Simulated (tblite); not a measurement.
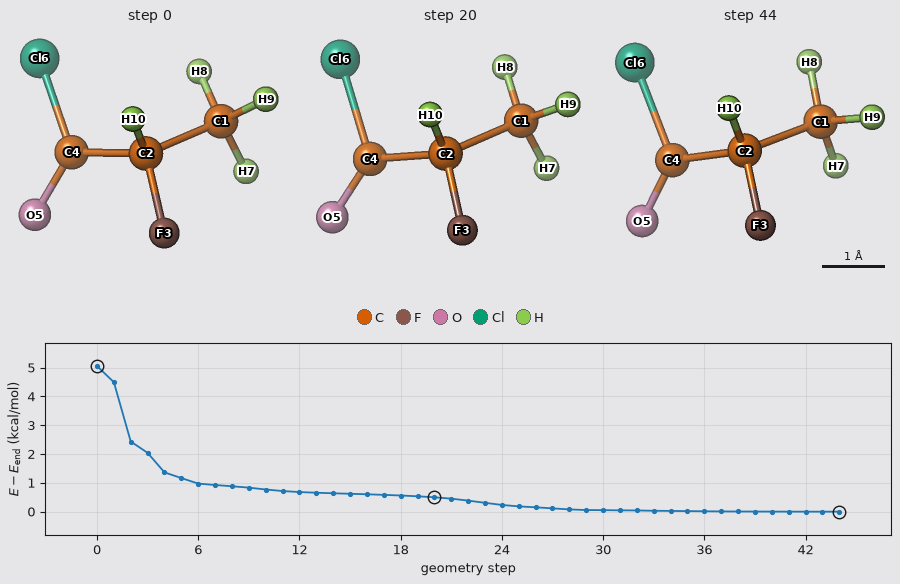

Frames of a relaxation of C$_{3}$H$_{4}$ClFO, marked on the history of the run. A ball-and-stick model, seen from a free direction.

Level of theory: tblite 0.8.0, GFN2-xTB geometry optimisation, gas phase. 

Question: Describe the path.

Answer: The largest move after the best rigid fit is that of H9, 0.32 Å. By element the largest moves are H 0.32 Å, F 0.27 Å, O 0.22 Å, Cl 0.15 Å, C 0.13 Å. Near-neighbour distances that change, for instance: C4–Cl6 1.729 → 1.770 Å, C4–O5 1.214 → 1.179 Å, C1–H8 1.115 → 1.085 Å, C1–C2 1.507 → 1.526 Å. Bond angles that change, for instance: C2–C4–Cl6 117.9° → 110.3°, C2–C4–O5 121.9° → 128.7°, C2–C1–H8 106.3° → 110.1°. Among other motions, groups turn about C1–C2 by about 25°. The energy falls by 5.06 kcal/mol in 44 geometry steps. Cost: 0.19 s on 1 thread of Intel(R) Xeon(R) Platinum 8375C CPU @ 2.90GHz, on a shared host. From step 0 to 20: H8 moves most (0.13 Å), energy −4.56 kcal/mol. From step 20 to 44: H atoms move most (0.23 Å), energy −0.50 kcal/mol.

| step | E − E(0), kcal/mol |
| --- | --- |
| 0 | 0.00 |
| 1 | -0.56 |
| 2 | -2.62 |
| 3 | -3.01 |
| 4 | -3.69 |
| 5 | -3.89 |
| 6 | -4.08 |
| 7 | -4.13 |
| 8 | -4.17 |
| 9 | -4.22 |
| 10 | -4.29 |
| 12 | -4.38 |
| 14 | -4.42 |
| 15 | -4.44 |
| 17 | -4.47 |
| 19 | -4.52 |
| 21 | -4.61 |
| 23 | -4.75 |
| 24 | -4.82 |
| 26 | -4.91 |
| 28 | -4.98 |
| 30 | -5.00 |
| 31 | -5.01 |
| 33 | -5.03 |
| 35 | -5.04 |
| 37 | -5.05 |
| 39 | -5.05 |
| 40 | -5.05 |
| 42 | -5.06 |
| 44 | -5.06 |
